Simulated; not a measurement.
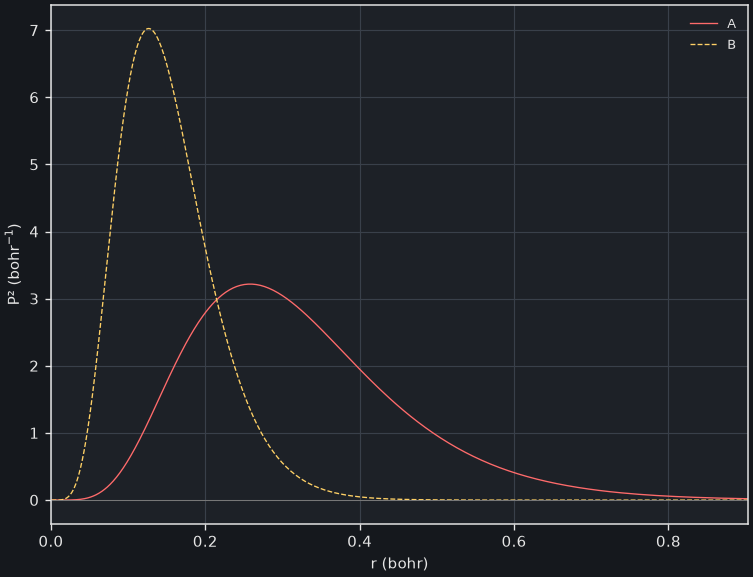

Two nuclei with the same 39 electrons, [Kr] 4d3 (high spin), were computed: In¹⁰⁺; Po⁴⁵⁺. The calculation used the in-house radial solver at this level: scalar-relativistic Kohn-Sham, SCAN, spin-polarised, spherical densities, finite nucleus.

The plot shows P² of the 3d down orbital in both runs (large components where relativistic).

Which curve belongs to which run?

Answer. A is In¹⁰⁺ (⟨r⟩ = 0.323 bohr, eigenvalue −633.1 eV); B is Po⁴⁵⁺ (⟨r⟩ = 0.152 bohr, eigenvalue −4825 eV). The larger nuclear charge pulls the orbital in.

Of two timed runs behind this, the shorter took 0.13 s of wall time and the longer 0.17 s, on one thread (processor not recorded).
